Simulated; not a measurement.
# Bands of YCl₃ monolayer along high-symmetry lines

YCl₃ monolayer, a = 6.861 Å in the plane. The bands below were calculated with the PBE functional (a plane-wave cutoff of 420 eV and 6 × 6 × 1 k-points). Zero is the top of the valence band.

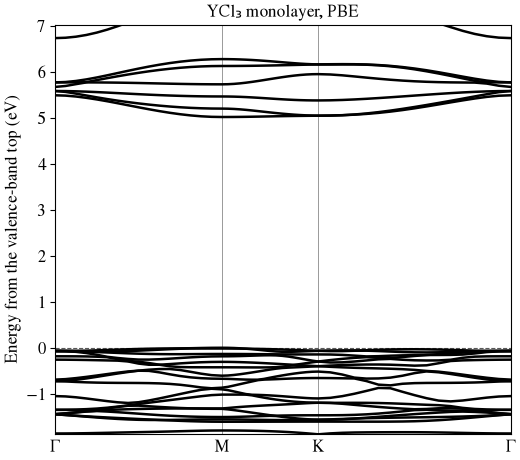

## Exercises

1. Where on the path is the highest filled state?
2. Where does the lowest empty state lie?
3. Is the gap on this path direct, and how large is it?

## Answers

1. At M.
2. At M.
3. Direct, 5.02 eV.

PBE as a rule gives too small a gap, so the measured one is probably larger.

Run time: 73 s on 2 threads of Intel Xeon at 2.50GHz (Skylake/Cascade Lake), shared host (SCF, bands and DOS, PBE-D3(BJ), YCl3, 8 atoms, k-mesh 6×6×1, cutoff 420 eV).
